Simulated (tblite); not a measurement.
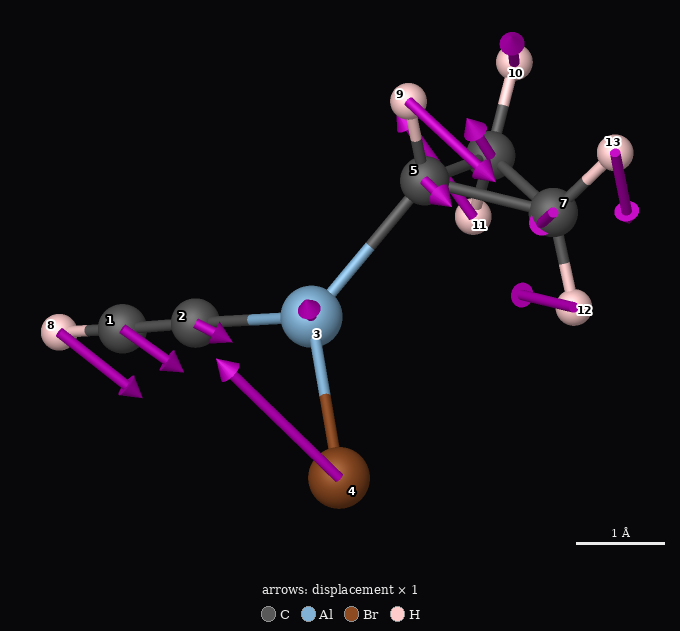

A relaxation of C5H6AlBr. The starting structure is drawn; purple arrows show the displacements, at their true length. The two geometries are superimposed by the best rigid fit.

The picture is a ball-and-stick view, seen from a free direction.

All numbers below come from tblite, GFN2-xTB geometry optimisation, gas phase. 

> Describe the change and its energy.

The largest move after the best rigid fit is that of the Br atom, 2.08 Å. Largest moves by element: Br 2.08 Å, H 1.61 Å, C 0.87 Å, Al 0.35 Å. Among the contacts that change: Al–Br 2.368 → 2.261 Å, Al–C 2.016 → 1.970 Å, C–H 1.118 → 1.083 Å, C–C 1.512 → 1.483 Å. Among the angles between lasting bonds that change: H–C–H 122.0° → 113.5°, H–C–H 121.7° → 113.5°, C–C–H 114.1° → 118.8°. Among other motions, torsion angles change about Al–C by about 90°. The energy falls by 0.371 eV in 128 geometry steps. Cost: 1.6 s on 1 thread of Arm Neoverse N1, on a shared host.
